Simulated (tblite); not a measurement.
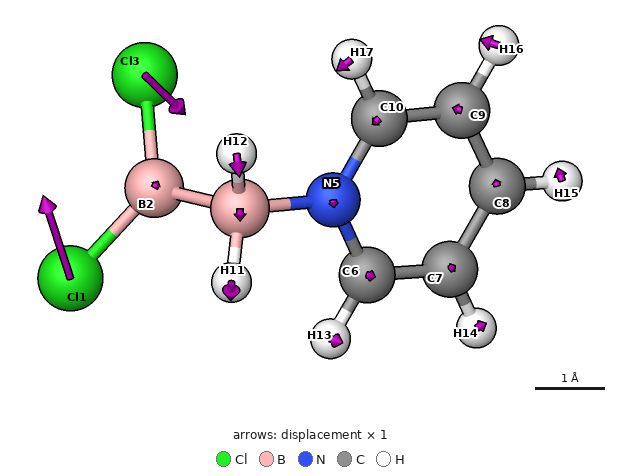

This is a relaxation of C5H7B2Cl2N. The starting structure is drawn; purple arrows show the displacements, at their true length. The two geometries are superimposed by the best rigid fit.

A ball-and-stick model, seen at a tilt.

Theory: GFN2-xTB geometry optimisation, gas phase in tblite. 

> Which element moves most?

Chlorine: up to 1.44 Å, against 0.38 Å for hydrogen.

> What happened in the run?

A Cl atom moves most after the best rigid fit: 1.44 Å. Largest moves by element: Cl 1.44 Å, H 0.38 Å, B 0.20 Å, C 0.16 Å, N 0.13 Å. Among the contacts that change: B–Cl 1.841 → 1.721 Å, B–Cl 1.859 → 1.755 Å, C–N 1.379 → 1.334 Å, B–B 1.672 → 1.703 Å. Among the angles between lasting bonds that change: Cl–B–Cl 119.3° → 114.3°, N–C–H 120.5° → 115.9°, N–C–H 120.3° → 116.1°. Groups turn about B–B by about 50°. Over 90 geometry steps the energy falls by 12.9 kcal/mol.

Cost: the GFN2-xTB geometry optimisation behind this (17 atoms in its input) took 1.4 s (wall time) on one thread of Arm Neoverse N1, with a peak memory of 0.18 GiB. The host was shared with other jobs.
